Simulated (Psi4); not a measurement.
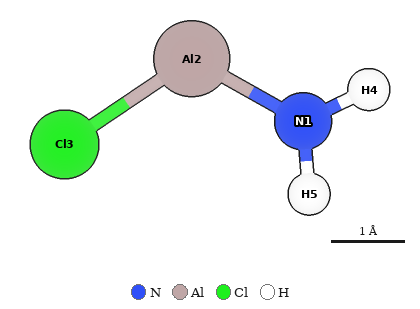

Fig. 1: The structure as given in the input (ball-and-stick view, seen on its broad side; atoms are numbered from 1 in the order of the input). Sticks mark near contacts.

**Energy and gradient calculation, with input and output: AlNH2Cl**

AlNH2Cl, multiplicity 2, computed with TPSSh/pcseg-1, UKS (Psi4 1.11).

The geometry comes from this level: PBE0-D4/def2-TZVP.

## The input (alclh2n.dat)
```
memory 1600 MB

molecule mol {
  0 2
  N     -0.549400     0.461700    -0.232000
  Al     0.402600    -0.291600     1.049100
  Cl     1.907000    -1.649700     0.440800
  H     -1.293600     1.123300    -0.083500
  H     -0.416600     0.282700    -1.215900
  symmetry c1
}

set reference uks
set puream true
set e_convergence 1e-09
set d_convergence 1e-08
set scf_type pk
set dft_radial_points 99
set dft_spherical_points 590
set maxiter 200

E, wfn = gradient("tpssh/pcseg-1", return_wfn=True)
oeprop(wfn, "WIBERG_LOWDIN_INDICES", "MULLIKEN_CHARGES", "LOWDIN_CHARGES", title="TPSSH")
print_variables()
```

Launch command:
```bash
psi4 alclh2n.dat alclh2n.out -n 1
```

## The program's output
```
Psi4 1.11 release

gradient() will perform analytic gradient computation.

   => Loading Basis Set <=

    Name: PCSEG-1
    Role: ORBITAL
    Keyword: BASIS

         ---------------------------------------------------------
                                   SCF
                              UKS Reference
                        1 Threads,   1525 MiB Core
         ---------------------------------------------------------

  ==> Geometry <==

    Molecular point group: c1
    Full point group: C1

    Geometry (in Angstrom), charge = 0, multiplicity = 2:

       Center              X                  Y                   Z               Mass
    ------------   -----------------  -----------------  -----------------  -----------------
         N           -1.423226745413     1.201399449377    -0.734279924263    14.003074004430
         AL          -0.471226745413     0.448099449377     0.546820075737    26.981538530000
         CL           1.033173254587    -0.910000550623    -0.061479924263    34.968852682000
         H           -2.167426745413     1.862999449377    -0.585779924263     1.007825032230
         H           -1.290426745413     1.022399449377    -1.718179924263     1.007825032230

  Running in c1 symmetry.

  Rotational constants: A =      0.93283  B =      0.12195  C =      0.10785 [cm^-1]
  Rotational constants: A =  27965.66062  B =   3655.97428  C =   3233.28432 [MHz]
  Nuclear repulsion =  119.524169334353630

  Charge       = 0
  Multiplicity = 2
  Electrons    = 39
  Nalpha       = 20
  Nbeta        = 19

  ==> Algorithm <==

  SCF Algorithm Type is PK.
  DIIS enabled.
  MOM disabled.
  Fractional occupation disabled.
  Guess Type is SAD.
  Energy threshold   = 1.00e-09
  Density threshold  = 1.00e-08
  Integral threshold = 1.00e-12

  ==> Primary Basis <==

  Basis Set: PCSEG-1
    Blend: PCSEG-1
    Number of shells: 28
    Number of basis functions: 60
    Number of Cartesian functions: 63
    Spherical Harmonics?: true
    Max angular momentum: 2

  ==> DFT Potential <==

   => LibXC <=

    Version 7.1.2

   => Composite Functional: TPSSH <=

    TPSSh Hyb-GGA Exchange-Correlation Functional

    Deriv               =              1
    GGA                 =           TRUE
    Meta                =           TRUE

    Exchange Hybrid     =           TRUE
    MP2 Hybrid          =          FALSE

   => Exchange Functionals <=

    0.9000   Tao, Perdew, Staroverov & Scuseria

   => Exact (HF) Exchange <=

    0.1000               HF

   => Correlation Functionals <=

    1.0000   Tao, Perdew, Staroverov & Scuseria

   => LibXC Density Thresholds  <==

    XC_HYB_MGGA_XC_TPSSH:  1.00E-15

   => Molecular Quadrature <=

    Radial Scheme          =       TREUTLER
    Pruning Scheme         =           NONE
    Nuclear Scheme         =       TREUTLER

    Blocking Scheme        =         OCTREE
    BS radius alpha        =              1
    Pruning alpha          =              1
    Radial Points          =             99
    Spherical Points       =            590
    Total Points           =         279710
    Total Blocks           =           2119
    Max Points             =            256
    Max Functions          =             59
    Weights Tolerance      =       1.00E-15

  ==> Integral Setup <==

  Using in-core PK algorithm.
   Calculation information:
      Number of atoms:                   5
      Number of AO shells:              28
      Number of primitives:             67
      Number of atomic orbitals:        63
      Number of basis functions:        60

      Integral cutoff                 1.00e-12
      Number of threads:                 1

  Performing in-core PK
  Using 3350730 doubles for integral storage.
  We computed 74495 shell quartets total.
  Whereas there are 82621 unique shell quartets.

  ==> DiskJK: Disk-Based J/K Matrices <==

    J tasked:                  Yes
    K tasked:                  Yes
    wK tasked:                  No
    Memory [MiB]:              152
    Schwarz Cutoff:          1E-12

  Cached 100.0% of DFT collocation blocks in 0.968 [GiB].

  Minimum eigenvalue in the overlap matrix is 2.9778243712E-02.
  Reciprocal condition number of the overlap matrix is 6.4531308297E-03.
    Using symmetric orthogonalization.

  ==> Pre-Iterations <==

  SCF Guess: Superposition of Atomic Densities via on-the-fly atomic UHF (no occupation information).

   -------------------------
    Irrep   Nso     Nmo
   -------------------------
     A         60      60
   -------------------------
    Total      60      60
   -------------------------

  ==> Iterations <==

                        Total Energy        Delta E     RMS |[F,P]|

   @UKS iter SAD:  -758.16788764446289   -7.58168e+02   0.00000e+00
   @UKS iter   1:  -758.24576883941791   -7.78812e-02   1.53840e-02 ADIIS/DIIS
   @UKS iter   2:  -756.68192245459113    1.56385e+00   2.61539e-02 ADIIS/DIIS
   @UKS iter   3:  -758.60257258494357   -1.92065e+00   3.34058e-03 ADIIS/DIIS
   @UKS iter   4:  -758.63113104703416   -2.85585e-02   1.68706e-03 ADIIS/DIIS
   @UKS iter   5:  -758.63737225370630   -6.24121e-03   4.53112e-04 ADIIS/DIIS
   @UKS iter   6:  -758.63787729961086   -5.05046e-04   1.50219e-04 ADIIS/DIIS
   @UKS iter   7:  -758.63793310858705   -5.58090e-05   2.02250e-05 DIIS
   @UKS iter   8:  -758.63793444571377   -1.33713e-06   6.96202e-06 DIIS
   @UKS iter   9:  -758.63793461157638   -1.65863e-07   1.65144e-06 DIIS
   @UKS iter  10:  -758.63793463019567   -1.86193e-08   6.70764e-07 DIIS
   @UKS iter  11:  -758.63793463242700   -2.23133e-09   2.42019e-07 DIIS
   @UKS iter  12:  -758.63793463260379   -1.76783e-10   5.11336e-08 DIIS
   @UKS iter  13:  -758.63793463261334   -9.54969e-12   1.22638e-08 DIIS
   @UKS iter  14:  -758.63793463261459   -1.25056e-12   3.22982e-09 DIIS
  Energy and wave function converged.

  ==> Post-Iterations <==

   Electrons on quadrature grid:
      Nalpha   =   19.9999995451 ; deviation = -4.549e-07
      Nbeta    =   18.9999995472 ; deviation = -4.528e-07
      Ntotal   =   38.9999990924 ; deviation = -9.076e-07

   @Spin Contamination Metric:   2.289833746E-03
   @S^2 Expected:                7.500000000E-01
   @S^2 Observed:                7.522898337E-01
   @S   Expected:                5.000000000E-01
   @S   Observed:                5.000000000E-01

    Orbital Energies [Eh]
    ---------------------

    Alpha Occupied:

       1A   -101.330964     2A    -55.927972     3A    -14.235356
       4A     -9.346864     5A     -7.097775     6A     -7.092791
       7A     -7.092526     8A     -4.109530     9A     -2.657500
      10A     -2.656280    11A     -2.653004    12A     -0.824238
      13A     -0.780128    14A     -0.475627    15A     -0.437015
      16A     -0.369757    17A     -0.315910    18A     -0.312506
      19A     -0.259725    20A     -0.209942

    Alpha Virtual:

      21A     -0.048235    22A      0.012756    23A      0.018881
      24A      0.089699    25A      0.099977    26A      0.122784
      27A      0.126999    28A      0.185084    29A      0.235062
      30A      0.326426    31A      0.393297    32A      0.402453
      33A      0.480079    34A      0.498681    35A      0.554305
      36A      0.581380    37A      0.614032    38A      0.621084
      39A      0.691269    40A      0.711970    41A      0.721967
      42A      0.728640    43A      0.735879    44A      0.777041
      45A      0.852273    46A      0.913143    47A      1.003472
      48A      1.123040    49A      1.202299    50A      1.480129
      51A      1.789803    52A      2.039489    53A      2.043099
      54A      2.287378    55A      2.300748    56A      2.470520
      57A      2.580085    58A      2.839949    59A      3.256851
      60A      3.341241

    Beta Occupied:

       1A   -101.330187     2A    -55.924972     3A    -14.233862
       4A     -9.346187     5A     -7.095908     6A     -7.092437
       7A     -7.091766     8A     -4.105040     9A     -2.653873
      10A     -2.651314    11A     -2.647923    12A     -0.821939
      13A     -0.775834    14A     -0.473686    15A     -0.426090
      16A     -0.361714    17A     -0.313911    18A     -0.308326
      19A     -0.259217

    Beta Virtual:

      20A     -0.130038    21A     -0.019478    22A      0.022984
      23A      0.030295    24A      0.099104    25A      0.107476
      26A      0.139278    27A      0.143210    28A      0.196152
      29A      0.257352    30A      0.331646    31A      0.402632
      32A      0.406626    33A      0.493943    34A      0.516612
      35A      0.577486    36A      0.584990    37A      0.623867
      38A      0.627355    39A      0.700358    40A      0.714413
      41A      0.726814    42A      0.733841    43A      0.741016
      44A      0.782367    45A      0.862392    46A      0.930190
      47A      1.009435    48A      1.126091    49A      1.211114
      50A      1.480827    51A      1.793473    52A      2.040906
      53A      2.045575    54A      2.290806    55A      2.303856
      56A      2.472537    57A      2.581803    58A      2.843221
      59A      3.259472    60A      3.343683

    Final Occupation by Irrep:
              A
    DOCC [    19 ]
    SOCC [     1 ]
    NA   [    20 ]
    NB   [    19 ]

  @UKS Final Energy:  -758.63793463261459

   => Energetics <=

    Nuclear Repulsion Energy =            119.5241693343536298
    One-Electron Energy =               -1286.6121272390851118
    Two-Electron Energy =                 457.7923620949645169
    DFT Exchange-Correlation Energy =     -49.3423388228476156
    Empirical Dispersion Energy =           0.0000000000000000
    VV10 Nonlocal Energy =                  0.0000000000000000
    Total Energy =                       -758.6379346326144741

  UHF NO Occupations:
  HONO-2 :   18  A 1.9997744
  HONO-1 :   19  A 1.9991441
  HONO-0 :   20  A 1.0000000
  LUNO+0 :   21  A 0.0008559
  LUNO+1 :   22  A 0.0002256
  LUNO+2 :   23  A 0.0000342
  LUNO+3 :   24  A 0.0000089

Computation Completed

Properties will be evaluated at   0.000000,   0.000000,   0.000000 [a0]

Properties computed using the SCF density matrix

 Multipole Moments:

 ------------------------------------------------------------------------------------
     Multipole            Electronic (a.u.)      Nuclear  (a.u.)        Total (a.u.)
 ------------------------------------------------------------------------------------

 L = 1.  Multiply by 2.5417464519 to convert [e a0] to [Debye]
 Dipole X            :          2.9537398           -3.7462745           -0.7925346
 Dipole Y            :         -2.4273397            3.1189524            0.6916127
 Dipole Z            :          2.5573333           -2.6086102           -0.0512768
 Magnitude           :                                                    1.0531233

 ------------------------------------------------------------------------------------

	total time  =         20 seconds =       0.33 minutes

         ------------------------------------------------------------
                                   SCF GRAD
         ------------------------------------------------------------

  ==> Geometry <==

    Molecular point group: c1
    Full point group: C1

    Geometry (in Angstrom), charge = 0, multiplicity = 2:

       Center              X                  Y                   Z               Mass
    ------------   -----------------  -----------------  -----------------  -----------------
         N           -1.423226745413     1.201399449377    -0.734279924263    14.003074004430
         AL          -0.471226745413     0.448099449377     0.546820075737    26.981538530000
         CL           1.033173254587    -0.910000550623    -0.061479924263    34.968852682000
         H           -2.167426745413     1.862999449377    -0.585779924263     1.007825032230
         H           -1.290426745413     1.022399449377    -1.718179924263     1.007825032230

  Nuclear repulsion =  119.524169334353630

  ==> Basis Set <==

  Basis Set: PCSEG-1
    Blend: PCSEG-1
    Number of shells: 28
    Number of basis functions: 60
    Number of Cartesian functions: 63
    Spherical Harmonics?: true
    Max angular momentum: 2

  ==> DirectJKGrad: Integral-Direct SCF Gradients <==

    Gradient:                    1
    J tasked:                  Yes
    K tasked:                  Yes
    wK tasked:                  No
    Integrals threads:           1
    Schwarz Cutoff:          1E-12

  ==> DFT Potential <==

   => LibXC <=

    Version 7.1.2

   => Composite Functional: TPSSH <=

    TPSSh Hyb-GGA Exchange-Correlation Functional

    Deriv               =              1
    GGA                 =           TRUE
    Meta                =           TRUE

    Exchange Hybrid     =           TRUE
    MP2 Hybrid          =          FALSE

   => Exchange Functionals <=

    0.9000   Tao, Perdew, Staroverov & Scuseria

   => Exact (HF) Exchange <=

    0.1000               HF

   => Correlation Functionals <=

    1.0000   Tao, Perdew, Staroverov & Scuseria

   => LibXC Density Thresholds  <==

    XC_HYB_MGGA_XC_TPSSH:  1.00E-15

   => Molecular Quadrature <=

    Radial Scheme          =       TREUTLER
    Pruning Scheme         =           NONE
    Nuclear Scheme         =       TREUTLER

    Blocking Scheme        =         OCTREE
    BS radius alpha        =              1
    Pruning alpha          =              1
    Radial Points          =             99
    Spherical Points       =            590
    Total Points           =         279710
    Total Blocks           =           2119
    Max Points             =            256
    Max Functions          =             59
    Weights Tolerance      =       1.00E-15

  -Total Gradient:
     Atom            X                  Y                   Z
    ------   -----------------  -----------------  -----------------
       1       -0.002003770071     0.001637213138    -0.001903831577
       2       -0.000392856720    -0.000215989832    -0.008840170634
       3       -0.004015235143     0.003646297451     0.002003574770
       4        0.006637580690    -0.005848367395    -0.000412880854
       5       -0.000227665884     0.000781808677     0.009141397682

	total time  =          3 seconds =       0.05 minutes

Properties will be evaluated at   0.000000,   0.000000,   0.000000 [a0]

Properties computed using the TPSSH density matrix

  Mulliken Charges: (a.u.)
   Center  Symbol    Alpha    Beta     Spin     Total
       1     N     3.81655  3.80975  0.00680 -0.62630
       2    AL     6.66397  5.73762  0.92636  0.59841
       3    CL     8.70549  8.65428  0.05122 -0.35977
       4     H     0.39988  0.40353 -0.00364  0.19659
       5     H     0.41410  0.39483  0.01927  0.19107

   Total alpha = 20.00000, Total beta = 19.00000, Total charge =  0.00000

  Lowdin Charges: (a.u.)
   Center  Symbol    Alpha    Beta     Spin     Total
       1     N     3.72295  3.69569  0.02727 -0.41864
       2    AL     6.73703  5.85885  0.87819  0.40412
       3    CL     8.65383  8.57918  0.07465 -0.23301
       4     H     0.43964  0.43682  0.00282  0.12354
       5     H     0.44655  0.42947  0.01707  0.12398

  Total alpha = 20.00000, Total beta = 19.00000, Total charge =  0.00000

  Wiberg Bond Indices using Orthogonal Lowdin Orbitals:

  Total Bond Index:
  Irrep: 1 Size: 5 x 5

                 1                   2                   3                   4                   5

    1     0.00000000000000     1.30990909435130     0.04555175869794     1.01098968355112     1.00475359478286
    2     1.30990909435130     0.00000000000000     1.29723641106506     0.05556280606185     0.06131909629736
    3     0.04555175869794     1.29723641106506     0.00000000000000     0.00577606065460     0.00517908151400
    4     1.01098968355112     0.05556280606185     0.00577606065460     0.00000000000000     0.03172955970862
    5     1.00475359478286     0.06131909629736     0.00517908151400     0.03172955970862     0.00000000000000

  Alpha Contribution:
  Irrep: 1 Size: 5 x 5

                 1                   2                   3                   4                   5

    1     0.00000000000000     0.66584328300909     0.02229663050776     0.50385101112568     0.50403410477419
    2     0.66584328300909     0.00000000000000     0.62845115460177     0.03207468815903     0.03418364489286
    3     0.02229663050776     0.62845115460177     0.00000000000000     0.00276700423230     0.00274908932461
    4     0.50385101112568     0.03207468815903     0.00276700423230     0.00000000000000     0.01661554197805
    5     0.50403410477419     0.03418364489286     0.00274908932461     0.01661554197805     0.00000000000000

  Beta Contribution:
  Irrep: 1 Size: 5 x 5

                 1                   2                   3                   4                   5

    1     0.00000000000000     0.64406581134221     0.02325512819019     0.50713867242545     0.50071949000867
    2     0.64406581134221     0.00000000000000     0.66878525646329     0.02348811790282     0.02713545140450
    3     0.02325512819019     0.66878525646329     0.00000000000000     0.00300905642230     0.00242999218938
    4     0.50713867242545     0.02348811790282     0.00300905642230     0.00000000000000     0.01511401773056
    5     0.50071949000867     0.02713545140450     0.00242999218938     0.01511401773056     0.00000000000000

  Atomic Valences:

 #  #
 Irrep: 1
      1:    3.371204131383230
      2:    2.724027407775563
      3:    1.353743311931592
      4:    1.104058109976186
      5:    1.102981332302831

  Variable Map:
  ----------------------------------------------------------------------------
  "CURRENT ENERGY"              =>    -758.637934632615
  "CURRENT REFERENCE ENERGY"    =>    -758.637934632615
  "DD SOLVATION ENERGY"         =>       0.000000000000
  "DFT FUNCTIONAL TOTAL ENERGY" =>    -758.637934632614
  "DFT TOTAL ENERGY"            =>    -758.637934632614
  "DFT VV10 ENERGY"             =>       0.000000000000
  "DFT XC ENERGY"               =>     -49.342338822848
  "GRID ELECTRONS ALPHA"        =>      19.999999545148
  "GRID ELECTRONS BETA"         =>      18.999999547227
  "GRID ELECTRONS TOTAL"        =>      38.999999092374
  "NUCLEAR REPULSION ENERGY"    =>     119.524169334354
  "ONE-ELECTRON ENERGY"         =>   -1286.612127239085
  "PCM POLARIZATION ENERGY"     =>       0.000000000000
  "PE ENERGY"                   =>       0.000000000000
  "SCF ITERATION ENERGY"        =>    -758.637934632615
  "SCF ITERATIONS"              =>      14.000000000000
  "SCF TOTAL ENERGY"            =>    -758.637934632615
  "TWO-ELECTRON ENERGY"         =>     457.792362094965
  "XC GRID RADIAL POINTS"       =>      99.000000000000
  "XC GRID SPHERICAL POINTS"    =>     590.000000000000
  "XC GRID TOTAL POINTS"        =>  279710.000000000000

  Array Variable Map:
  ----------------------------------------------------------------------------
  "CURRENT DIPOLE"              =>      -0.792534639184 ... -0.051276847846 1 by 3
  "CURRENT GRADIENT"            =>      -0.002003770071 ... 0.009141397682 5 by 3
  "DFT TOTAL GRADIENT"          =>      -0.002003770071 ... 0.009141397682 5 by 3
  "SCF DIPOLE"                  =>      -0.792534639184 ... -0.051276847846 1 by 3
  "SCF TOTAL ENERGIES"          =>    -758.167887644463 ... -758.637934632615 1 by 15
  "SCF TOTAL GRADIENT"          =>      -0.002003770071 ... 0.009141397682 5 by 3

    Psi4 run time: 0:00:22.97
```

## Key numbers

- outcome: converged
- total energy: −758.637935 hartree
- basis functions: 60
- largest force: 0.472 eV/Å
- ⟨S²⟩: 0.752
- dipole moment: 2.68 D
- hardware: 1 thread of Intel Xeon (Granite Rapids), 64 GiB of memory available, shared host
- wall time: 24 s
- peak memory: 1.2 GiB
